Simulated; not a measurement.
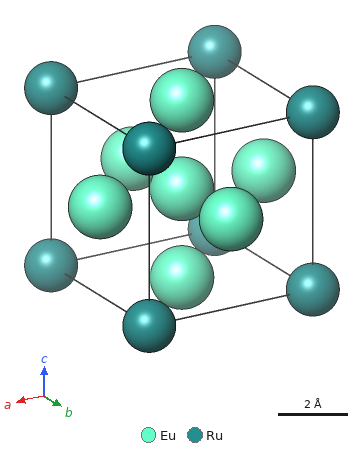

This is the input geometry for a relaxation of solid Eu4Ru (a generated structure, set up in Pm-3m). A spheres-only model of the cell of the calculation, seen from a free direction.

Level of theory: DFT PBE, scalar-relativistic, plane waves, PAW.

The input:
```yaml
crystal:
  lattice:
    - [5.5742552847, 0.0, 0.0]
    - [0.0, 5.5742552847, 0.0]
    - [0.0, 0.0, 5.5742552847]
  atoms:
    - { symbol: Eu, position: [0.5, 0.5, 0.5], spin: 7.6 }
    - { symbol: Eu, position: [0.0, 0.5, 0.5], spin: 7.6 }
    - { symbol: Eu, position: [0.5, 0.0, 0.5], spin: 7.6 }
    - { symbol: Eu, position: [0.5, 0.5, 0.0], spin: 7.6 }
    - { symbol: Ru, position: [0.0, 0.0, 0.0], spin: -2.32 }
basis:
  ecutwfc: 420
kpoints:
  mp_grid: { grid: [8, 8, 8] }
hamiltonian:
  xc: pbe
scf:
  occupations: { method: gaussian, width: 0.1 }
output:
  forces: true
  stress: true
  eigenvalues: true
  populations: true
  write_density: true
  write_potential: true
  elf: true
  volumetric_format: npy
magnetization:
  spin_polarized: true
relax:
  adjacent_minimum: "off"
  f_tol: 0.01
  max_steps: 80
  cell: { stress_tol: 0.05 }
```

Run as
```bash
dft run input.yaml --threads 1 --pin off --max-ram 2048MiB --backend cpu --events-out ev --progress --plain --runs-dir out
```

What does the optimiser find from here?

Over 2 accepted moves (3 points after the start) the energy falls by 1.8 meV per atom. All forces vanish by symmetry, so only the cell relaxes. Pressure: 0.39 GPa at the start and 0.02 GPa at the end. At 1 point the geometry stayed and the basis and grid were re-selected for the new cell (energy shift of 0.5 meV per atom at most each time). The atoms keep their places relative to the cell (all moves are under 0.005 Å). Cell: a = b = c 5.574 → 5.654 Å (+1.4 %). Volume +4.4 %. Near-neighbour distances that change, for instance: Eu2–Ru5 3.942 → 3.998 Å, Eu1–Eu2 2.787 → 2.827 Å. The space group stays Pm-3m (No. 221).

Step by step:

| step | E − E(0), meV/atom | pressure, GPa | volume, Å³/atom | note |
| --- | --- | --- | --- | --- |
| 0 | 0.00 | 0.39 | 34.641 |  |
| 1 | -0.60 | 0.30 | 34.980 |  |
| 2 | -1.33 | 0.03 | 36.153 |  |
| 3 | -1.84 | 0.02 | 36.153 | same geometry, new basis |

Final geometry:

```
CELL_PARAMETERS angstrom
5.65421 0.00000 0.00000
0.00000 5.65421 0.00000
0.00000 0.00000 5.65421
ATOMIC_POSITIONS crystal
Eu 0.50000 0.50000 0.50000
Eu 0.00000 0.50000 0.50000
Eu 0.50000 0.00000 0.50000
Eu 0.50000 0.50000 0.00000
Ru 0.00000 0.00000 0.00000
```

The end point in the same view:

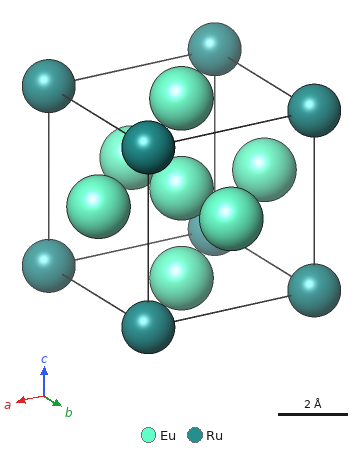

Limits of the set-up: 4f states are treated without a Hubbard U.

The PBE cell relaxation behind this (5 atoms in its input) took 1.9 min of wall time on one thread of AMD EPYC 9R45 (Zen 5), with a peak memory of 0.99 GiB. The host was shared with other jobs. The program was a development build.
